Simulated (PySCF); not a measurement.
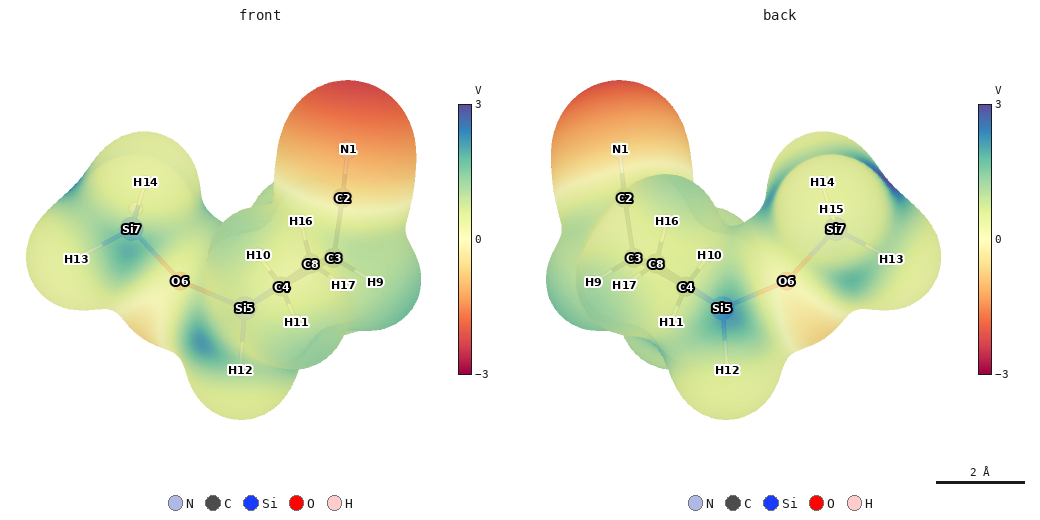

*C₄H₉NOSi₂. The electrostatic potential painted on the density surface at 0.004 e/bohr³, seen from the front and from behind; red is negative and blue positive.*

Geometry: GFN2-xTB.

Computed with PBE0/pcSseg-1, SCF density, gas phase, non-relativistic in PySCF 2.14.0.

Input file:

```
{"job": {"kind": "nmr", "xc": "PBE0", "basis": "pcSseg-1"}, "charge": 0, "multiplicity": 1}
N     -2.197874     1.093662     2.423133
C     -2.067826     0.715434     1.350474
C     -1.845978     0.239195     0.016575
C     -0.837987     1.128305    -0.761137
Si     0.256954    -0.391339    -1.140394
O      1.765465    -0.367348    -0.570935
Si     2.925287    -0.219738     0.569062
C     -1.094694    -1.119599    -0.002540
H     -2.806345     0.174372    -0.500592
H     -0.382266     1.881244    -0.118637
H     -1.299603     1.649973    -1.595902
H      0.377697    -0.867709    -2.510230
H      4.091834     0.214351    -0.192250
H      2.488560     0.766745     1.553239
H      3.083710    -1.546281     1.159810
H     -0.754459    -1.407447     0.991913
H     -1.709470    -1.931789    -0.382576
```

Run with:

```sh
OMP_NUM_THREADS=1 python probes_run.py task.json out
```

### Where is the surface potential most negative and most positive?

The most negative region (about −2.2 V) lies over N1, the most positive (about +2.8 V) over Si7. N1 is a likely acceptor of a hydrogen bond.

### How polar is the molecule by this calculation?

Its dipole moment is 3.67 D.

The PBE0/pcSseg-1 NMR shielding run behind this (17 atoms in its input) took 38 s of wall time on one thread of Arm Neoverse V2, with a peak memory of 0.85 GiB. The host was shared, so the time is rough.
